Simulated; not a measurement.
**Geometry relaxation, with input and output: AlH4SeO2F**

System: AlH4SeO2F.
Method: RKS PBE0/def2-SVP.

The input holds or restrains some coordinates. It belongs to a series of runs on one base structure; here: pulled along the bonds that form and break, towards end A.

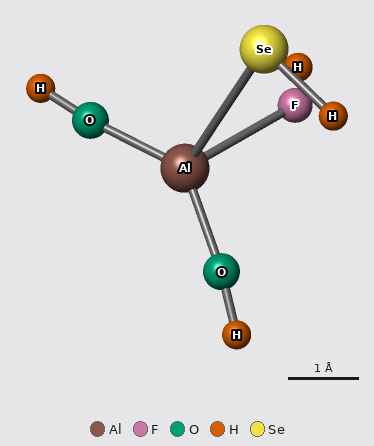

Fig. 1: The input geometry (ball-and-stick view, seen at a tilt). Sticks mark near contacts. Bond lengths as drawn: Al–F 2.11 Å, Al–O 1.63 Å, Al–Se 2.81 Å, H–O 0.94 Å and H–Se 1.44 Å.

## The input
```yaml
crystal:
  periodic: [false, false, false]
  atoms:
    - { symbol: Al, position_ang: [-0.3601, 0.1051, -0.5155] }
    - { symbol: F, position_ang: [1.2767, -1.2309, -0.4911] }
    - { symbol: O, position_ang: [-0.0366, 1.1834, -1.6903] }
    - { symbol: O, position_ang: [-1.6383, -0.753, 0.02] }
    - { symbol: H, position_ang: [1.4925, -0.526, 0.4558] }
    - { symbol: Se, position_ang: [1.0397, 0.8654, 1.8044] }
    - { symbol: H, position_ang: [0.2521, 1.743, -2.3919] }
    - { symbol: H, position_ang: [-2.4192, -1.2564, 0.1859] }
    - { symbol: H, position_ang: [0.3932, -0.1306, 2.6227] }
basis:
  gaussian: { orbitals: def2-SVP }
hamiltonian:
  xc: pbe0
relax:
  f_tol: 0.15
  max_steps: 25
  restrain:
    - { distance: [0, 5], at: 3.71, k: 30.0 }
    - { distance: [4, 1], at: 2.18, k: 30.0 }
    - { distance: [0, 1], at: 1.78, k: 30.0 }
    - { distance: [4, 5], at: 1.51, k: 30.0 }
```

Launched with:
```bash
dft run input.yaml --threads 2 --pin off --max-ram 3072MiB --backend cpu --events-out ev --progress --plain --runs-dir out
```

## The program's output
```
The last accepted step is kept in [file] (removed where the run ends without a failure and the disk answers)
Engine: dft, aarch64-unknown-linux-gnu
Functional definition: PBE0
  parameter a = 0.25
  parameter kappa = 0.804
  parameter beta = 0.06672455060314922
  exchange = (1 - a)*pbe_x(kappa = kappa, mu = beta*pi^2/3) + a*exact_x
  correlation = pbe_c(beta = beta)
1139 factors; integrals over basis functions are off by at most 2.6e-4 eV
mean field evaluation 1: about -78783.5934 eV, gradient 7.5e1 eV
mean field evaluation 2: about -78769.2509 eV, gradient 1.2e2 eV
mean field evaluation 4: about -78793.1459 eV, gradient 3.0e0 eV
mean field evaluation 8: about -78793.1778 eV, gradient 5.5e-2 eV
mean field -78793.17776078 eV, -2895.5958747746 hartree, gradient 6.5e-5 eV, S^2 0.000000; 0 other end points of the search recorded, 0 dependent functions left out
the calculation of the forces begins
reference -78793.17778934 eV, -2895.5958758241 hartree; 38, 38 occupied and 74, 74 virtual orbitals, 1139 factors
relax step   1: F+E_penalty+E_count = -78793.17776078 eV  Δ(F+E_penalty+E_count) = +0.000e0 eV  max|allowed force component| = 2.375e0 eV/Å  E_restraint = 31.56100946 eV  max|allowed force component, restraints' pulls added| = 3.229e1 eV/Å  Δτ_max = 0.0000 Å  (26 SCF iters, accepted)
  distance Al 0 - Se 5 = 2.8141 Å
  distance H 4 - F 1 = 1.2000 Å
  distance Al 0 - F 1 = 2.1130 Å
  distance H 4 - Se 5 = 1.9899 Å
these checks for a lower state are left out or cut short: starts, cluster_reference, orbital_swaps, neighbouring_geometries, increment
1139 factors; integrals over basis functions are off by at most 3.7e-4 eV
mean field evaluation 16: about -78792.1387 eV, gradient 1.5e1 eV
mean field -78792.95263968 eV, -2895.5876017268 hartree, gradient 1.8e-5 eV, S^2 0.000000; 0 other end points of the search recorded, 0 dependent functions left out
[... from here on the field's lines of each further geometry are left out, up to the last ...]
relax step   2: F+E_penalty+E_count = -78792.95263968 eV  Δ(F+E_penalty+E_count) = +2.251e-1 eV  max|allowed force component| = 3.352e0 eV/Å  E_restraint = 15.92445195 eV  max|allowed force component, restraints' pulls added| = 2.408e1 eV/Å  Δτ_max = 0.1949 Å  (34 SCF iters, accepted)
relax step   3: F+E_penalty+E_count = -78793.34308679 eV  Δ(F+E_penalty+E_count) = -3.904e-1 eV  max|allowed force component| = 3.559e0 eV/Å  E_restraint = 5.92102620 eV  max|allowed force component, restraints' pulls added| = 1.389e1 eV/Å  Δτ_max = 0.1949 Å  (35 SCF iters, accepted)
relax step   4: F+E_penalty+E_count = -78793.82166880 eV  Δ(F+E_penalty+E_count) = -4.786e-1 eV  max|allowed force component| = 2.425e0 eV/Å  E_restraint = 0.62841974 eV  max|allowed force component, restraints' pulls added| = 3.890e0 eV/Å  Δτ_max = 0.1955 Å  (29 SCF iters, accepted)
relax step   5: F+E_penalty+E_count = -78793.93902337 eV  Δ(F+E_penalty+E_count) = -1.174e-1 eV  max|allowed force component| = 1.694e0 eV/Å  E_restraint = 0.06075358 eV  max|allowed force component, restraints' pulls added| = 5.884e-1 eV/Å  Δτ_max = 0.1944 Å  (29 SCF iters, accepted)
relax step   6: F+E_penalty+E_count = -78793.95209378 eV  Δ(F+E_penalty+E_count) = -1.307e-2 eV  max|allowed force component| = 1.298e0 eV/Å  E_restraint = 0.03718919 eV  max|allowed force component, restraints' pulls added| = 5.319e-1 eV/Å  Δτ_max = 0.2000 Å  (28 SCF iters, accepted)
relax step   7: F+E_penalty+E_count = -78793.98549155 eV  Δ(F+E_penalty+E_count) = -3.340e-2 eV  max|allowed force component| = 1.281e0 eV/Å  E_restraint = 0.02949999 eV  max|allowed force component, restraints' pulls added| = 3.936e-1 eV/Å  Δτ_max = 0.1605 Å  (28 SCF iters, accepted)
relax step   8: F+E_penalty+E_count = -78794.04084482 eV  Δ(F+E_penalty+E_count) = -5.535e-2 eV  max|allowed force component| = 1.455e0 eV/Å  E_restraint = 0.04158128 eV  max|allowed force component, restraints' pulls added| = 4.290e-1 eV/Å  Δτ_max = 0.1515 Å  (27 SCF iters, accepted)
relax step   9: F+E_penalty+E_count = -78794.08895638 eV  Δ(F+E_penalty+E_count) = -4.811e-2 eV  max|allowed force component| = 1.215e0 eV/Å  E_restraint = 0.04162006 eV  max|allowed force component, restraints' pulls added| = 7.702e-1 eV/Å  Δτ_max = 0.1581 Å  (29 SCF iters, accepted)
the calculation of the forces begins
reference -78794.12554612 eV, -2895.6307052434 hartree; 38, 38 occupied and 74, 74 virtual orbitals, 1139 factors
relax step  10: F+E_penalty+E_count = -78794.12551573 eV  Δ(F+E_penalty+E_count) = -3.656e-2 eV  max|allowed force component| = 1.294e0 eV/Å  E_restraint = 0.03377737 eV  max|allowed force component, restraints' pulls added| = 1.431e-1 eV/Å  Δτ_max = 0.1996 Å  (29 SCF iters, accepted)
  distance Al 0 - Se 5 = 3.7017 Å
  distance H 4 - F 1 = 2.1816 Å
  distance Al 0 - F 1 = 1.7354 Å
  distance H 4 - Se 5 = 1.4962 Å
1139 factors; integrals over basis functions are off by at most 5.3e-4 eV
mean field evaluation 96: about -78794.1255 eV, gradient 1.3e-4 eV
```

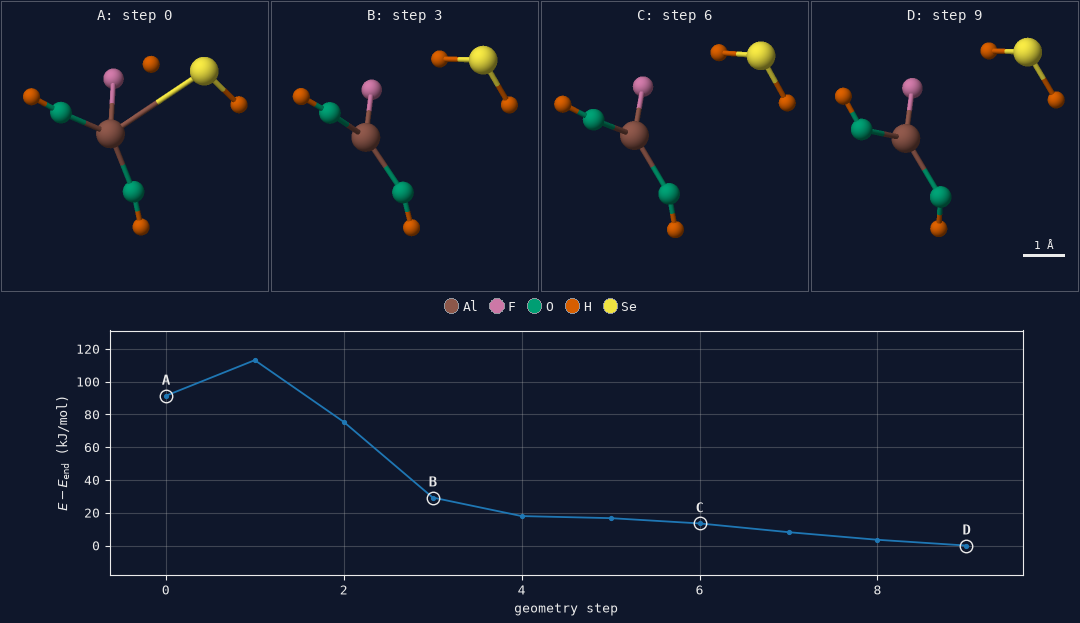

Fig. 2: Frames of the restrained relaxation (ball-and-stick view, seen at a tilt) above the curves, on which the letters mark them (the first geometry is step 0 here and step 1 in the log).

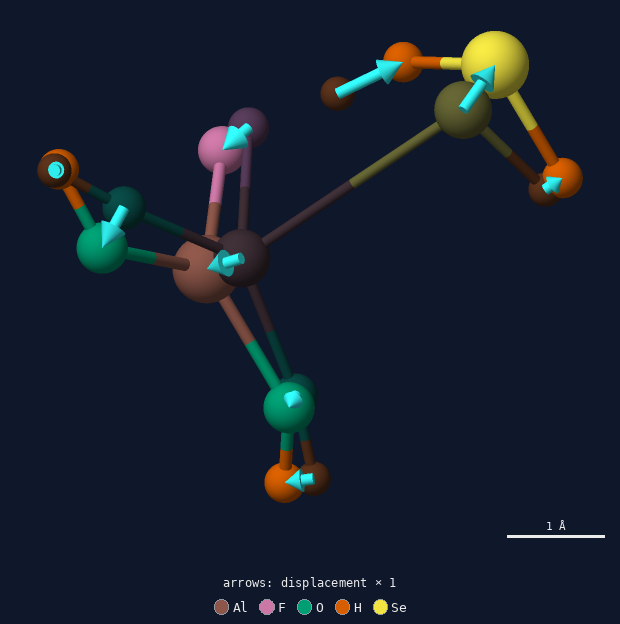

Fig. 3: Start (faint) and end (solid) with the displacements as teal arrows, at true length (ball-and-stick view, seen at a tilt). The two geometries are laid on each other by the best rigid fit. After 9 geometry steps the energy has fallen by 91.4 kJ/mol. The largest force component goes from 2.4 to 1.3 eV/Å. The atom that moves furthest after the best rigid fit is H5 (0.77 Å). By element the largest moves are H 0.77 Å, Se 0.61 Å, O 0.48 Å, Al 0.44 Å, F 0.40 Å. Among the contacts that change: Al1–Se6 2.814 → 3.702 Å, H5–Se6 1.990 → 1.496 Å, Al1–F2 2.113 → 1.735 Å, Al1–O3 1.627 → 1.692 Å. New bonds form: H5–Se6 (1.99 → 1.50 Å). Among the angles that change: Al1–O3–H7 172.6° → 126.1°, Al1–O4–H8 170.9° → 136.9°, O3–Al1–O4 137.9° → 121.0°. (Atoms are counted from 1 in the order of the input.)

```
mean field -78794.12551573 eV, -2895.6307041266 hartree, gradient 8.3e-6 eV, S^2 0.000000; 1 other end points of the search recorded, 0 dependent functions left out
the calculation of the forces begins
reference -78794.12554612 eV, -2895.6307052434 hartree; 38, 38 occupied and 74, 74 virtual orbitals, 1139 factors
Total energy: -78794.12554612 eV, -2895.6307052434 hartree
Atom 0 at    -0.419784    -0.141750    -0.884903 Å, force     1.293835    -0.656770     0.263899 eV/Å
Atom 1 at     1.026448    -1.090836    -0.746351 Å, force    -1.256578     0.833606    -0.172754 eV/Å
Atom 2 at    -0.458937     1.191119    -1.925843 Å, force    -0.015874    -0.143062     0.127356 eV/Å
Atom 3 at    -1.791191    -0.628517    -0.051643 Å, force    -0.062647    -0.008374    -0.035832 eV/Å
Atom 4 at     1.784107    -0.330378     1.152906 Å, force    -0.060762     0.319635     0.308766 eV/Å
Atom 5 at     1.520182     0.768461     2.133507 Å, force    -0.062750    -0.374439    -0.481113 eV/Å
Atom 6 at     0.294968     1.589677    -2.359676 Å, force     0.054920    -0.006058    -0.011574 eV/Å
Atom 7 at    -2.438517    -1.327244    -0.121157 Å, force     0.101311     0.032922     0.010072 eV/Å
Atom 8 at     0.482724    -0.030533     2.803161 Å, force     0.008546     0.002540    -0.008820 eV/Å
Dipole moment:    -0.124835    -0.182843    -0.118605 e Å
```

## Trajectory as extended XYZ (Å, eV, eV/Å), 10 frames, from step=1 to step=10
```
9
Properties=species:S:1:pos:R:3:forces:R:3 step=1 energy=-78793.17776
Al   -0.3601    0.1051   -0.5155    2.3752  -0.7975   1.6765
F     1.2767   -1.2309   -0.4911   -0.9712   2.3062   1.5041
O    -0.0366    1.1834   -1.6903   -0.1593   0.3351  -0.4610
O    -1.6383   -0.7530    0.0200   -0.5254  -0.2508   0.0188
H     1.4925   -0.5260    0.4558   -0.2306  -0.6558  -0.6675
Se    1.0397    0.8654    1.8044   -0.0149  -0.5044  -2.2054
H     0.2521    1.7430   -2.3919    0.0605   0.1152  -0.1635
H    -2.4192   -1.2564    0.1859   -0.1583  -0.0617  -0.0461
H     0.3932   -0.1306    2.6227   -0.3760  -0.4863   0.3440
9
Properties=species:S:1:pos:R:3:forces:R:3 step=2 energy=-78792.95264
Al   -0.3749    0.0105   -0.6395    3.3524  -1.8852   1.2042
F     1.2008   -1.2432   -0.5727   -1.9063   2.2403   0.6577
O    -0.0396    1.1830   -1.7068   -0.3407   0.3833  -0.2767
O    -1.6502   -0.7598    0.0089   -0.3861   0.0315   0.0756
H     1.4911   -0.3995    0.6040   -0.3279   0.7144   0.7893
Se    1.1532    0.8498    1.8800    0.1577  -1.2801  -2.3874
H     0.2528    1.7514   -2.3928    0.1636   0.3317  -0.3860
H    -2.4241   -1.2573    0.1926   -0.4641  -0.2382   0.0662
H     0.3909   -0.1349    2.6264   -0.2485  -0.2977   0.2570
9
Properties=species:S:1:pos:R:3:forces:R:3 step=3 energy=-78793.34309
Al   -0.3788   -0.0779   -0.7456    3.5589  -2.4196   0.7391
F     1.1148   -1.2663   -0.6784   -2.3173   2.0498   0.1186
O    -0.0398    1.1856   -1.7096   -0.4439   0.4304  -0.1599
O    -1.6538   -0.7600    0.0079   -0.3725   0.1896   0.0975
H     1.5133   -0.2847    0.7600   -0.2037   1.1925   1.3160
Se    1.2299    0.8419    1.9367    0.1512  -1.4696  -1.9715
H     0.2527    1.7559   -2.3951    0.1553   0.3074  -0.3563
H    -2.4277   -1.2581    0.1959   -0.4226  -0.2064   0.0632
H     0.3892   -0.1363    2.6282   -0.1054  -0.0741   0.1533
9
Properties=species:S:1:pos:R:3:forces:R:3 step=4 energy=-78793.82167
Al   -0.3877   -0.1912   -0.8854    2.4255  -1.4615   0.6795
F     1.0109   -1.2683   -0.7815   -1.5339   1.1437  -0.1442
O    -0.0463    1.1870   -1.7159   -0.5763   0.1026   0.0136
O    -1.6547   -0.7643    0.0049   -0.1288   0.3178  -0.1502
H     1.5561   -0.1829    0.9214    0.0763   0.5733   0.5510
Se    1.3182    0.8411    2.0229   -0.1674  -0.9250  -0.8012
H     0.2522    1.7650   -2.3979    0.0999   0.1541  -0.2246
H    -2.4374   -1.2544    0.1994   -0.2528  -0.1015  -0.0068
H     0.3886   -0.1320    2.6322    0.0574   0.1965   0.0829
9
Properties=species:S:1:pos:R:3:forces:R:3 step=5 energy=-78793.93902
Al   -0.4002   -0.2034   -0.9244    1.6944  -0.8674   0.6008
F     0.9860   -1.2201   -0.7707   -0.9937   0.6846  -0.1640
O    -0.1195    1.1861   -1.7754   -0.5128   0.0573  -0.0261
O    -1.7014   -0.7477   -0.0510   -0.1443   0.2362  -0.1632
H     1.7129   -0.1868    1.0362   -0.1022   0.2244   0.3764
Se    1.4163    0.7925    2.1301   -0.1118  -0.4064  -0.4339
H     0.1881    1.7445   -2.4758    0.0544  -0.0193  -0.0357
H    -2.4824   -1.2603    0.1116   -0.0236   0.0163  -0.0606
H     0.4002   -0.1049    2.7193    0.1395   0.0742  -0.0937
9
Properties=species:S:1:pos:R:3:forces:R:3 step=6 energy=-78793.95209
Al   -0.3797   -0.1059   -0.8136    1.2980  -1.2111  -0.2772
F     0.9947   -1.1562   -0.6980   -1.0290   0.9698   0.1092
O    -0.2142    1.1798   -1.8543   -0.3658   0.0414   0.2489
O    -1.7712   -0.7138   -0.1346   -0.0441   0.2690   0.0633
H     1.7555   -0.2205    1.1297    0.0101   0.2210   0.2987
Se    1.5334    0.7611    2.2366   -0.1354  -0.3450  -0.5819
H     0.0954    1.6621   -2.6114    0.0893  -0.0759   0.1148
H    -2.5319   -1.2833   -0.0808    0.1776   0.1282  -0.0332
H     0.5181   -0.1232    2.8264   -0.0008   0.0026   0.0575
9
Properties=species:S:1:pos:R:3:forces:R:3 step=7 energy=-78793.98549
Al   -0.3442   -0.1727   -0.9170    1.2089  -0.7570   0.4339
F     1.0766   -1.1566   -0.7372   -1.2808   0.8777  -0.1665
O    -0.2197    1.1833   -1.8785   -0.3137  -0.1686   0.1142
O    -1.7016   -0.6871   -0.0831    0.0009   0.0416  -0.1949
H     1.7321   -0.2717    1.1470   -0.0616   0.2851   0.3339
Se    1.4412    0.7458    2.2070   -0.0177  -0.3610  -0.5182
H     0.0624    1.7101   -2.6182    0.0695  -0.1548   0.1367
H    -2.4891   -1.2119    0.0564    0.3936   0.2369  -0.1370
H     0.4423   -0.1392    2.8236    0.0009   0.0001  -0.0022
9
Properties=species:S:1:pos:R:3:forces:R:3 step=8 energy=-78794.04084
Al   -0.3499   -0.1682   -0.8932    1.4554  -0.7417   0.4287
F     1.0916   -1.0978   -0.6656   -1.2206   0.7267  -0.2469
O    -0.3386    1.1653   -1.8759   -0.0680   0.3727  -0.4290
O    -1.7456   -0.6514   -0.1472   -0.2564  -0.1780   0.1671
H     1.8506   -0.3235    1.2260   -0.1102   0.3115   0.2719
Se    1.4754    0.7513    2.1940    0.0118  -0.3348  -0.4472
H     0.0430    1.6492   -2.6048    0.0661  -0.1956   0.2643
H    -2.5242   -1.1929   -0.0772    0.1340   0.0506  -0.0223
H     0.4978   -0.1322    2.8438   -0.0121  -0.0113   0.0134
9
Properties=species:S:1:pos:R:3:forces:R:3 step=9 energy=-78794.08896
Al   -0.3568   -0.1594   -0.8906    0.9767  -0.3694   0.0743
F     1.0903   -1.0948   -0.7342   -1.2153   0.7979  -0.1519
O    -0.4283    1.1730   -1.9317   -0.6217  -0.7348   0.7702
O    -1.7432   -0.6426   -0.0872    0.5371   0.3025  -0.0211
H     1.7677   -0.3250    1.1869   -0.0304   0.2970   0.2830
Se    1.4905    0.7517    2.1860   -0.0532  -0.3631  -0.4762
H     0.1641    1.6222   -2.5068    0.6774   0.3238  -0.4467
H    -2.4833   -1.2292   -0.0864   -0.2617  -0.2657  -0.0358
H     0.4989   -0.0958    2.8640   -0.0090   0.0119   0.0041
9
Properties=species:S:1:pos:R:3:forces:R:3 step=10 energy=-78794.12552
Al   -0.4198   -0.1417   -0.8849    1.2938  -0.6568   0.2639
F     1.0264   -1.0908   -0.7464   -1.2566   0.8336  -0.1728
O    -0.4589    1.1911   -1.9258   -0.0159  -0.1431   0.1274
O    -1.7912   -0.6285   -0.0516   -0.0626  -0.0084  -0.0358
H     1.7841   -0.3304    1.1529   -0.0608   0.3196   0.3088
Se    1.5202    0.7685    2.1335   -0.0628  -0.3744  -0.4811
H     0.2950    1.5897   -2.3597    0.0549  -0.0061  -0.0116
H    -2.4385   -1.3272   -0.1212    0.1013   0.0329   0.0101
H     0.4827   -0.0305    2.8032    0.0085   0.0025  -0.0088
```

## Summary

| quantity | value |
| --- | --- |
| outcome | converged under the restraints of the input |
| total energy | −78794.1255 eV |
| mean-field energy | −78794.1255 eV |
| largest force (length of the vector) at the end, held atoms and coordinates included | 1.518 eV/Å |
| hardware | 2 threads of Arm Neoverse V2, 24 GiB of memory available, shared host |
| wall time | 31 s (CPU time 59 s) |
| peak memory | 0.26 GiB |
